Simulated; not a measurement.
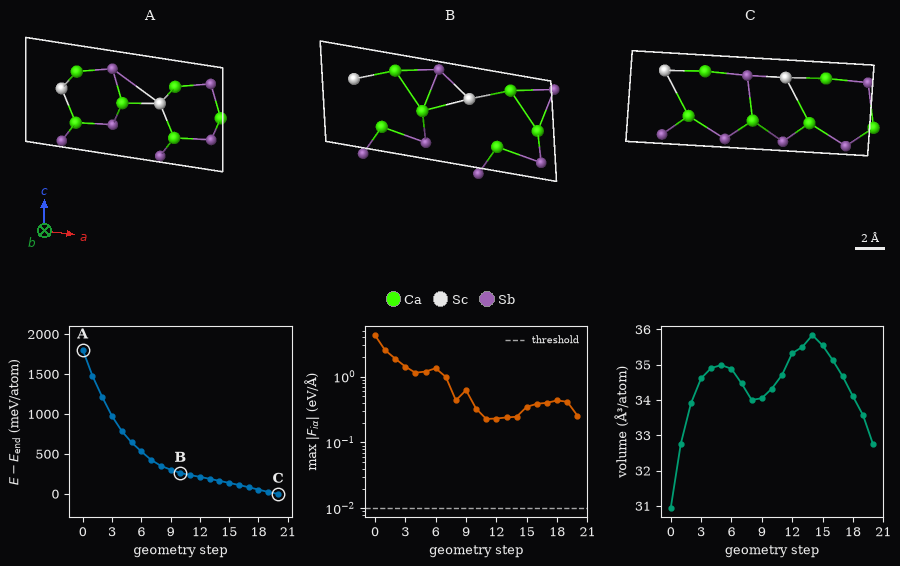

Frames of a relaxation of solid Ca3ScSb3 (built on the In3AsSe3-8 type type), marked on the history of the run. The picture is a ball-and-stick view of the conventional cell (2 times the calculation's cell), seen along the b axis. Lengths and directions refer to the drawn axes.

Level of theory: DFT, PBEsol, plane waves, PAW. (plane-wave cutoff 420 eV; k-point mesh 6 × 6 × 4; occupations fermi dirac; smearing width 0.03 eV; no spin polarisation; cell and atoms relaxed; force threshold 0.01 eV/Å; at most 120 steps)

**Describe the path.**

The run was cut off at its time limit before the relaxation converged, so the last structure is only a point on the way. The atom that moves furthest relative to the cell is the Sc atom (1.71 Å roughly along [−1 0 3]). By element the largest moves are Sc 1.71 Å, Sb 1.42 Å, Ca 1.36 Å. Cell: a 14.130 → 17.190 Å (+21.6 %), b 4.206 → 4.136 Å (−1.7 %), c 7.374 → 6.448 Å (−12.6 %), β 98.8° → 89.4°. Volume +5.8 %. Near-neighbour distances that change, for instance: Ca–Sb 5.071 → 3.333 Å, Ca–Sb 4.898 → 3.221 Å, Ca–Sb 4.987 → 3.339 Å, Sb–Sc 4.183 → 2.732 Å. New bonds form, among them: Ca–Sb (4.90 → 3.22 Å), Ca–Sb (5.07 → 3.33 Å). Bonds break, among them: Ca–Sc (2.67 → 3.85 Å). Among the angles between lasting bonds that change: Sb–Ca–Sb 108.8° → 149.1°, Ca–Sc–Ca 105.2° → 67.1°, Sc–Ca–Sb 115.5° → 149.8°. The space group stays Cm (No. 8). The energy falls by 1808 meV per atom in 20 geometry steps. The largest force component goes from 4.3 to 0.26 eV/Å. The pressure goes from 11.88 to −0.03 GPa. Cost: 5.7 min on 4 threads of Arm Neoverse V1 (shared host), peak memory 0.83 GiB. From step 0 to 10: a Sb atom moves most (1.24 Å), volume +11.0 %, energy −1545 meV per atom. From step 10 to 20: a Ca atom moves most (1.81 Å), volume −4.6 %, energy −263 meV per atom.

```
step  E − E(0), meV/atom  largest force component, eV/Å  pressure, GPa  volume, Å³/atom
   0                0.00                         4.2792          11.88           30.935
   1             -330.37                         2.5285           6.57           32.766
   2             -594.45                         1.8835           3.66           33.906
   3             -833.32                         1.4252           1.45           34.613
   4            -1020.69                         1.1471           0.14           34.907
   5            -1162.59                         1.1973          -0.61           34.991
   6            -1276.10                         1.3410          -1.01           34.886
   7            -1381.34                         0.9942          -0.77           34.474
   8            -1456.14                         0.4366           0.32           34.004
   9            -1504.70                         0.6244           0.76           34.052
  10            -1545.28                         0.3262           0.36           34.327
  11            -1572.74                         0.2279           0.36           34.712
  12            -1594.52                         0.2314           0.10           35.327
  13            -1619.33                         0.2402           0.02           35.503
  14            -1645.09                         0.2463          -0.46           35.840
  15            -1670.19                         0.3487          -0.15           35.552
  16            -1696.72                         0.3869          -0.29           35.136
  17            -1724.49                         0.4014          -0.46           34.668
  18            -1754.63                         0.4354          -0.57           34.109
  19            -1784.21                         0.4158          -0.63           33.573
  20            -1807.91                         0.2571          -0.03           32.742
```
